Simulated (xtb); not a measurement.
## Property calculation of Al2SF4

System: Al2SF4 ([(F)2Al]2S).
Method: GFN1-xTB, ALPB solvent nitromethane (xtb 6.7.1).

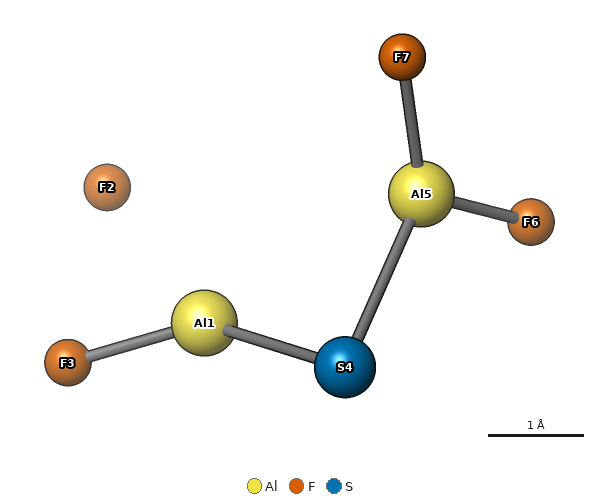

The structure as given in the input (ball-and-stick view, seen at a tilt; atoms are numbered from 1 in the order of the input). Sticks mark near contacts.

Key numbers:

```csv
quantity,value
outcome,converged
electrons treated,40
total energy,−27.091265 hartree
dispersion energy,−0.002353 hartree
solvation energy,−0.019469 hartree
basis functions,46
HOMO,−12.16 eV
LUMO,−11.09 eV
dipole moment,9.01 D
hardware,"1 thread of Arm Neoverse N1, 98 GiB of memory available, shared host"
peak memory,0.071 GiB
```

Settings noted for this run: method = gfn1-xtb; task = lmo; x = {"guess": "gasteiger"}; geo = {"stretch": [4, 1, 2]}; partner = stretched; sm = ALPB; solvent = nitromethane.

The input (mol.coord):
```
$coord
     -2.420663576601      1.314701362163      0.324598256427  al
     -1.864571980181      4.218908059533     -3.801956997670  f
     -4.614484429201      3.339202753997     -0.461074277147  f
     -1.254400201527     -1.533456058350      2.998258366592  s
      1.916314571199     -1.321145328248      0.100590121614  al
      1.925914379912     -3.541025504108     -2.062749448597  f
      4.421448905571      0.292775268488      0.951080261263  f
$end
```

File xtb.inp:
```
$scc
   guess=gasteiger
$end
```

Launched with:
```bash
xtb mol.coord --alpb nitromethane --pop --gfn 1 --lmo -I xtb.inp | tee mol.out
```

Log:
```
* xtb version 6.7.1
   ID    Z sym.   atoms
    1   13 al     1, 5
    2    9 f      2, 3, 6, 7
    3   16 s      4

           -------------------------------------------------
          |                Calculation Setup                |
           -------------------------------------------------

          program call               : xtb mol.coord --alpb nitromethane --pop --gfn 1 --lmo -I xtb.inp
          coordinate file            : mol.coord
          omp threads                :                     1

molecular fragmentation (1/2 indicates fragments):
1211111
# atoms in fragment 1/2:     6     1
 fragment masses (1/2) :      143.02       19.00
CMA distance (Bohr)    :   6.523
constraining FC (au)   :  0.0500

using D3 CN
 sum q : -0.4440892D-15
 point charge moment (au)
     X       Y       Z
  -0.0524  -0.3882   0.5440  total (Debye):    1.704

           -------------------------------------------------
          |                 G F N 1 - x T B                 |
           -------------------------------------------------

      * Hamiltonian:
        H0-scaling (s, p, d)           1.850000    2.250000    2.000000
        zeta-weighting                 0.000000
      * Dispersion:
        s8                             2.400000
        a1                             0.630000
        a2                             5.000000
        s9                             0.000000
      * Repulsion:
        kExp                           1.500000
        rExp                           1.000000
      * Coulomb:
        alpha                          2.000000
        third order                    atomic
        anisotropic                    false
      * Halogen bond correction:
        rad-scale                      1.300000
        damping                        0.440000

      * Solvation model:               ALPB
        Solvent                        nitromethane
        Parameter file                 internal GFN1-xTB/ALPB
        Dielectric constant                3.6562E+01
        Reference state                gsolv [1 M gas/solution]
        Free energy shift                  5.5558E-03 Eh       3.4863E+00 kcal/mol
        Temperature                        2.9815E+02 K
        Density                            1.1400E+00 kg/L
        Solvent mass                       6.1040E+01 g/mol
        Interaction kernel             P16
        Born radius scaling (c1)           1.6806E+00
        Born radii integrator          GBOBC
        Born offset                        0.0000E+00 a0       0.0000E+00 AA
        H-bond correction              true
        Ion screening                  false
        Surface tension                    1.0000E-05 Eh       1.5569E+01 dyn/cm
        Grid points                               230 per atom

          ...................................................
          :                      SETUP                      :
          :.................................................:
          :  # basis functions                  46          :
          :  # atomic orbitals                  43          :
          :  # shells                           17          :
          :  # electrons                        40          :
          :  # halogen bonds                     0          :
          :  max. iterations                   250          :
          :  Hamiltonian                  GFN1-xTB          :
          :  restarted?                      false          :
          :  GBSA solvation                   true          :
          :  PC potential                    false          :
          :  electronic temp.          300.0000000     K    :
          :  accuracy                    1.0000000          :
          :  -> integral cutoff          0.2500000E+02      :
          :  -> integral neglect         0.1000000E-07      :
          :  -> SCF convergence          0.1000000E-05 Eh   :
          :  -> wf. convergence          0.2000000E-04 e    :
          :  Broyden damping             0.4000000          :
          :  net charge                          0          :
          :  unpaired electrons                  0          :
          ...................................................

 iter      E             dE          RMSdq      gap      omega  full diag
   1    -26.9193477 -0.269193E+02  0.658E+00    2.46       0.0  T
   2    -27.0046531 -0.853055E-01  0.544E+00    1.70       1.0  T
   3    -27.1135386 -0.108885E+00  0.265E+00    1.54       1.0  T
   4    -27.0138638  0.996748E-01  0.316E+00    0.43       1.0  T
   5    -27.1247427 -0.110879E+00  0.132E+00    1.46       1.0  T
   6    -27.1234189  0.132374E-02  0.842E-01    0.78       1.0  T
   7    -27.1317545 -0.833555E-02  0.490E-02    1.04       1.0  T
   8    -27.1317787 -0.241647E-04  0.165E-02    1.07       2.3  T
   9    -27.1317773  0.133978E-05  0.208E-02    1.07       1.8  T
  10    -27.1317805 -0.312980E-05  0.624E-03    1.06       6.1  T
  11    -27.1317808 -0.367570E-06  0.184E-03    1.06      20.5  T
  12    -27.1317808 -0.313428E-07  0.701E-05    1.06     539.4  T
  13    -27.1317808 -0.323155E-10  0.139E-05    1.06    2728.6  T

   *** convergence criteria satisfied after 13 iterations ***

         #    Occupation            Energy/Eh            Energy/eV
      -------------------------------------------------------------
         1        2.0000           -0.9562566             -26.0211
       ...           ...                  ...                  ...
        14        2.0000           -0.5531698             -15.0525
        15        2.0000           -0.5455670             -14.8456
        16        2.0000           -0.5316263             -14.4663
        17        2.0000           -0.5153281             -14.0228
        18        2.0000           -0.4546897             -12.3727
        19        2.0000           -0.4506917             -12.2639
        20        2.0000           -0.4467463             -12.1566 (HOMO)
        21                         -0.4076179             -11.0918 (LUMO)
        22                         -0.3605347              -9.8106
        23                         -0.2032483              -5.5307
        24                         -0.1649496              -4.4885
        25                         -0.1441316              -3.9220
       ...                                ...                  ...
        43                          1.2099212              32.9236
      -------------------------------------------------------------
                  HL-Gap            0.0391284 Eh            1.0647 eV
             Fermi-level           -0.4271746 Eh          -11.6240 eV

 localization/xTB-IFF output generation
 averaging CT terms over            3  occ. levels
 averaging CT terms over            1  virt. levels
 dipole moment (au) with gauge at origin
     X       Y       Z
   0.2161  -2.2751   2.7072  total (Debye):    9.005
cpu  time for init local
 initialization of trafo matrix to unity
iteration     50  convergence  0.16404991D-02
iteration    100  convergence  0.27664919D-03
iteration    150  convergence  0.57987694D-04
iteration    200  convergence  0.12757702D-04
iteration    250  convergence  0.28036941D-05

 converged in    279 iterations, threshold :   0.99981163D-06
 lmo centers(Z=2) and atoms on file <lmocent.coord>
 LMO Fii/eV  ncent    charge center   contributions...
    1 LP    -19.06   1.23  -2.66690  -2.90211   1.84682    4  S :  0.90
    2 LP    -19.06   1.23  -0.63386   0.22983   4.30064    4  S :  0.90
    3 LP    -17.63   1.10   5.52645   0.37662   0.01528    7  F :  0.95
    4 LP    -17.62   1.10   2.98849  -3.52298  -3.05017    6  F :  0.95
    5 LP    -17.61   1.11   4.05448   1.30575   1.92110    7  F :  0.95
    6 LP    -17.61   1.11   0.57921  -4.03255  -2.27701    6  F :  0.95
    7 LP    -17.55   1.12  -3.92794   4.51859  -1.00712    3  F :  0.95
    8 LP    -17.37   1.13  -5.34424   3.34969   0.87465    3  F :  0.94
    9 LP    -17.31   1.22   2.50911  -4.03683  -0.45609    6  F :  0.90    5  Al:  0.10
   10 LP    -17.31   1.22   4.27326  -1.32731   1.67354    7  F :  0.90    5  Al:  0.10
   11 LP    -17.30   1.16  -5.14149   2.23512  -1.49613    3  F :  0.92    1  Al:  0.07
   12 sigma -17.28   1.38   3.86724   0.23433   0.57412    7  F :  0.84    5  Al:  0.16
   13 sigma -17.28   1.38   1.82802  -2.89851  -1.88833    6  F :  0.84    5  Al:  0.16
   14 sigma -16.95   1.46  -4.05777   2.95352  -0.23709    3  F :  0.80    1  Al:  0.19
   15 sigma -16.47   1.88  -0.26294  -1.58727   2.24538    4  S :  0.68    5  Al:  0.27
   16 sigma -16.02   2.31  -1.61105  -0.32774   1.75470    4  S :  0.51    1  Al:  0.41
   17 LP    -14.37   1.07  -3.18959   3.55787  -4.21438    2  F :  0.97
   18 LP    -14.34   1.07  -2.02572   5.36047  -2.78573    2  F :  0.97
   19 LP    -14.25   1.05  -0.69613   4.15563  -4.67278    2  F :  0.98
   20 sigma -13.78   1.41  -1.70112   3.56091  -3.10376    2  F :  0.83    1  Al:  0.13
 files:
 coordprot.0/xtbscreen.xyz/xtblmoinfo/lmocent.coord
 with protonation site input, xtbdock and
 LMO center info written

 SCC (total)                   0 d,  0 h,  0 min,  0.029 sec
 SCC setup                      ...        0 min,  0.000 sec (  0.949%)
 Dispersion                     ...        0 min,  0.000 sec (  0.085%)
 classical contributions        ...        0 min,  0.000 sec (  0.028%)
 integral evaluation            ...        0 min,  0.003 sec ( 10.811%)
 iterations                     ...        0 min,  0.006 sec ( 21.597%)
 molecular gradient             ...        0 min,  0.005 sec ( 18.567%)
 printout                       ...        0 min,  0.014 sec ( 47.777%)

         :::::::::::::::::::::::::::::::::::::::::::::::::::::
         ::                     SUMMARY                     ::
         :::::::::::::::::::::::::::::::::::::::::::::::::::::
         :: total energy             -27.091265389654 Eh    ::
         :: w/o Gsasa/hb/shift       -27.088400859997 Eh    ::
         :: gradient norm              0.067380372587 Eh/a0 ::
         :: HOMO-LUMO gap              1.064737812629 eV    ::
         ::.................................................::
         :: SCC energy               -27.131780849880 Eh    ::
         :: -> electrostatic           0.144811777647 Eh    ::
         :: -> Gsolv                  -0.019468521372 Eh    ::
         ::    -> Gelec               -0.016603991715 Eh    ::
         ::    -> Gsasa               -0.008420366521 Eh    ::
         ::    -> Ghb                  0.000000000000 Eh    ::
         ::    -> Gshift               0.005555836864 Eh    ::
         :: repulsion energy           0.042868883197 Eh    ::
         :: dispersion energy         -0.002353422970 Eh    ::
         :: halogen bond corr.         0.000000000000 Eh    ::
         :: add. restraining           0.000000000000 Eh    ::
         :: total charge               0.000000000036 e     ::
         :::::::::::::::::::::::::::::::::::::::::::::::::::::

           -------------------------------------------------
          |                Property Printout                |
           -------------------------------------------------

    * Orbital Energies and Occupations

         #    Occupation            Energy/Eh            Energy/eV
      -------------------------------------------------------------
         1        2.0000           -0.9562566             -26.0211
       ...           ...                  ...                  ...
         8        2.0000           -0.5758093             -15.6686
         9        2.0000           -0.5706561             -15.5283
        10        2.0000           -0.5701845             -15.5155
        11        2.0000           -0.5607060             -15.2576
        12        2.0000           -0.5598150             -15.2333
        13        2.0000           -0.5594293             -15.2228
        14        2.0000           -0.5531698             -15.0525
        15        2.0000           -0.5455670             -14.8456
        16        2.0000           -0.5316263             -14.4663
        17        2.0000           -0.5153281             -14.0228
        18        2.0000           -0.4546897             -12.3727
        19        2.0000           -0.4506917             -12.2639
        20        2.0000           -0.4467463             -12.1566 (HOMO)
        21                         -0.4076179             -11.0918 (LUMO)
        22                         -0.3605347              -9.8106
        23                         -0.2032483              -5.5307
        24                         -0.1649496              -4.4885
        25                         -0.1441316              -3.9220
        26                         -0.1322702              -3.5993
        27                         -0.1201928              -3.2706
        28                         -0.1146992              -3.1211
        29                         -0.1073093              -2.9200
        30                         -0.0857424              -2.3332
        31                         -0.0781254              -2.1259
       ...                                ...                  ...
        43                          1.2099212              32.9236
      -------------------------------------------------------------
                  HL-Gap            0.0391284 Eh            1.0647 eV
             Fermi-level           -0.4271746 Eh          -11.6240 eV

  Mulliken/CM5 charges         n(s)   n(p)   n(d)
     1      0.67608  0.63671   1.041  0.777  0.507
     2     -0.50164 -0.50041   1.877  5.625  0.000
     3     -0.26739 -0.25124   1.773  5.494  0.000
     4     -0.02740  0.01091   1.886  4.151 -0.009
     5      0.72017  0.67203   0.818  0.931  0.531
     6     -0.29996 -0.28405   1.775  5.525  0.000
     7     -0.29987 -0.28395   1.775  5.525  0.000

Wiberg/Mayer (AO) data.
largest (>0.10) Wiberg bond orders for each atom

 ---------------------------------------------------------------------------
     #   Z sym  total        # sym  WBO       # sym  WBO       # sym  WBO
 ---------------------------------------------------------------------------
     1  13      3.222 --     4      1.208     3      1.125     2      0.611
                             5      0.265
     2   9      0.885 --     1      0.611     4      0.142
     3   9      1.280 --     1      1.125
     4  16      2.523 --     1      1.208     5      0.945     2      0.142
     5  13      3.497 --     7      1.108     6      1.108     4      0.945
                             1      0.265
     6   9      1.227 --     5      1.108
     7   9      1.227 --     5      1.108
 ---------------------------------------------------------------------------

Topologies differ in total number of bonds
Writing topology from bond orders to xtbtopo.mol

 dipole moment from electron density (au)
     X       Y       Z
   0.2161  -2.2751   2.7072  total (Debye):    9.005

           -------------------------------------------------
          | TOTAL ENERGY              -27.091265389654 Eh   |
          | GRADIENT NORM               0.067380372587 Eh/α |
          | HOMO-LUMO GAP               1.064737812629 eV   |
           -------------------------------------------------

------------------------------------------------------------------------
------------------------------------------------------------------------
 total:
 *  cpu-time:     0 d,  0 h,  0 min,  0.034 sec
 * ratio c/w:     0.927 speedup
 SCF:
 *  cpu-time:     0 d,  0 h,  0 min,  0.026 sec
 * ratio c/w:     0.907 speedup
```

File xtblmoinfo:
```
7
13       -2.4206635766        1.3147013622        0.3245982564  0.6760834151E+00
 9       -1.8645719802        4.2189080595       -3.8019569977 -0.5016383103E+00
 9       -4.6144844292        3.3392027540       -0.4610742771 -0.2673864828E+00
16       -1.2544002015       -1.5334560584        2.9982583666 -0.2740359202E-01
13        1.9163145712       -1.3211453282        0.1005901216  0.7201711868E+00
 9        1.9259143799       -3.5410255041       -2.0627494486 -0.2999566970E+00
 9        4.4214489056        0.2927752685        0.9510802613 -0.2998695197E+00
   20    3.54283055   -0.40761792   -0.45070921  -27.13178085
 2       -1.6958055496       -1.9611593485        2.6384334564
 2       -1.0604826212       -0.9824280739        3.4052510262
 2        4.7667608261        0.3189771175        0.6586438417
 2        2.2579689026       -3.5353863239       -2.3713197708
 2        4.3067712784        0.6093297005        1.2542126179
 2        1.5050704479       -3.6946260929       -2.1297056675
 2       -4.3999395370        3.7077617645       -0.6317123771
 2       -4.8425345421        3.3424804211       -0.0436599553
 2        2.1081628799       -3.6959638596       -1.5606673956
 2        4.3751387596       -0.2135022432        1.1768487692
 2       -4.7791748047        2.9941768646       -0.7845282555
 1        3.8672382832        0.2343269289        0.5741167068
 1        1.8280229568       -2.8985052109       -1.8883340359
 1       -4.0577697754        2.9535233974       -0.2370857596
 1       -0.2629374266       -1.5872665644        2.2453806400
 1       -1.6110504866       -0.3277437091        1.7547008991
 2       -2.2786409855        4.0123329163       -3.9308395386
 2       -1.9149320126        4.5756459236       -3.4843845367
 2       -1.4994345903        4.1991348267       -4.0740904808
 1       -1.7011163235        3.5609061718       -3.1037604809
  0.031233  0.928495  0.020885  0.014916  0.003487  0.000494  0.000490
  0.314654  0.123234  0.069338  0.383186  0.084567  0.012532  0.012489
```

Standard error:
```
normal termination of xtb
```

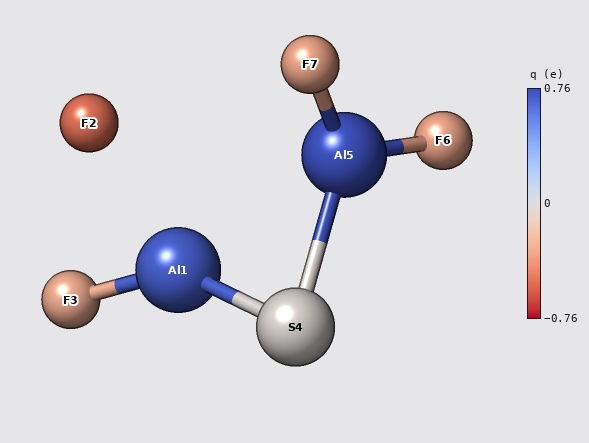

Mulliken charges, as the colour of each atom (ball-and-stick view, seen at a tilt; atoms are numbered from 1 in the order of the input). By element: Al +0.68 to +0.72, F −0.50 to −0.27 and S −0.03 e.
